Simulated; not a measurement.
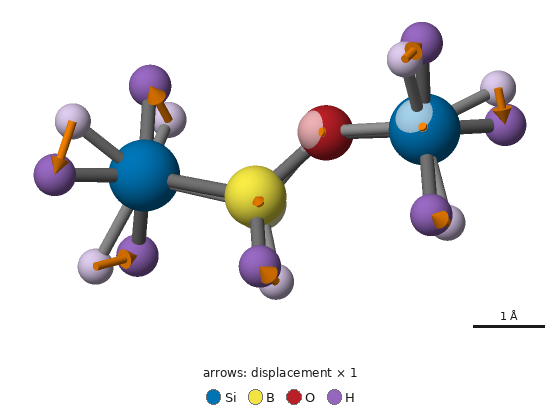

This is a relaxation of BSi$_{2}$H$_{7}$O. The starting structure is drawn faded, the final one solid; orange arrows show the displacements, at their true length. The two geometries are superimposed by the best rigid fit.

A ball-and-stick model, seen at a tilt.

The start comes from PBE-D4/def2-SVP.

The calculation used an electronic-structure code, RKS PBE0-D4/def2-TZVP.

Input file:
```yaml
crystal:
  periodic: [false, false, false]
  atoms:
    - {symbol: Si, position_ang: [-0.643800, 2.172372, 0.437013]}
    - {symbol: B, position_ang: [-0.585623, 0.139295, 0.255820]}
    - {symbol: O, position_ang: [0.527745, -0.418093, -0.288747]}
    - {symbol: Si, position_ang: [0.949133, -2.047795, -0.568273]}
    - {symbol: H, position_ang: [-0.140551, 2.861861, -0.807644]}
    - {symbol: H, position_ang: [0.248433, 2.610395, 1.575641]}
    - {symbol: H, position_ang: [-2.028985, 2.687878, 0.732103]}
    - {symbol: H, position_ang: [-1.500280, -0.590380, 0.633321]}
    - {symbol: H, position_ang: [1.319218, -2.171332, -2.014602]}
    - {symbol: H, position_ang: [-0.211461, -2.941314, -0.232106]}
    - {symbol: H, position_ang: [2.131473, -2.359787, 0.298174]}
basis:
  gaussian: {orbitals: def2-TZVP}
hamiltonian: {xc: pbe0, dispersion: d4}
relax: {f_tol: 0.005, max_steps: 150}
```

Run as
```bash
dft run in.yaml --threads 2 --pin off --events-out ev --progress --plain --max-ram 4352MiB
```

What happened in the run?

Answer. The largest move after the best rigid fit is that of H6, 0.80 Å. By element the largest moves are H 0.80 Å, B 0.16 Å, Si 0.10 Å, O 0.09 Å. Among the contacts that change: O3–Si4 1.706 → 1.662 Å, Si1–H5 1.509 → 1.489 Å, B2–H8 1.229 → 1.209 Å, Si4–H10 1.503 → 1.485 Å. Among the angles between lasting bonds that change: B2–Si1–H7 112.6° → 109.6°, Si1–B2–O3 117.9° → 120.6°, Si1–B2–H8 122.9° → 120.7°. Among other motions, groups turn about Si1–B2 by about 45°. The energy falls by 6.15 kJ/mol in 25 accepted moves (27 points after the start). The largest force component goes from 0.84 to 0.0029 eV/Å. The line search rejected the trial steps at points 14, 26 of the run, counted from 0. Cost: 2 min on 2 threads of Arm Neoverse V2 (shared host).
